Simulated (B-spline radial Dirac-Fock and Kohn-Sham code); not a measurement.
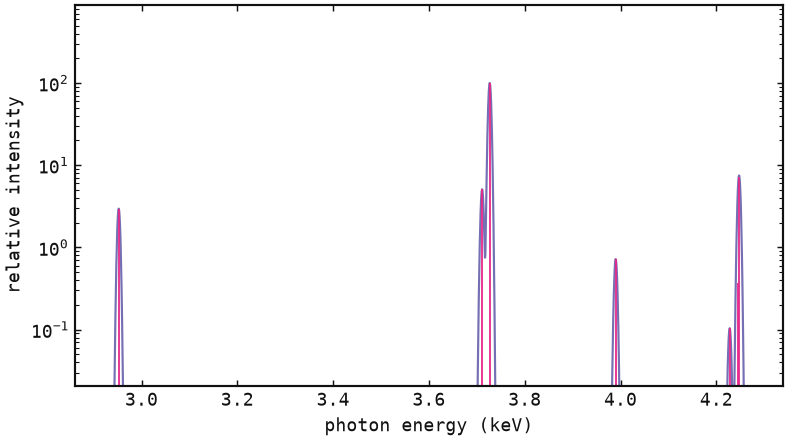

Fig. 1. X-ray emission lines that fill an M5 (3d5/2) hole, broadened by a Gaussian of 6.6 eV full width, on a logarithmic intensity axis. Multiplet splitting by the open shell is left out. System: neutral californium ([Rn] 5f10 6d2), which is not the ground configuration. The calculation used independent-particle rates on relativistic LDA orbitals of the hole state (multipoles to L = 3), energies from Dirac–Fock ΔSCF (a radial B-spline solver).

Summarise the result.

The strongest line is M5-N7 (Mα1) at 3.7269 keV with 85.8 % of the photons, then M5-O7 at 4.2476 keV (6.2 %), M5-N6 (Mα2) at 3.7110 keV (4.4 %), M5-N3 (Mζ1) at 2.9524 keV (2.5 %), M5-O3 at 3.9899 keV (0.62 %). The hole has a width of 4.42 eV and a fluorescence yield of 0.0578.
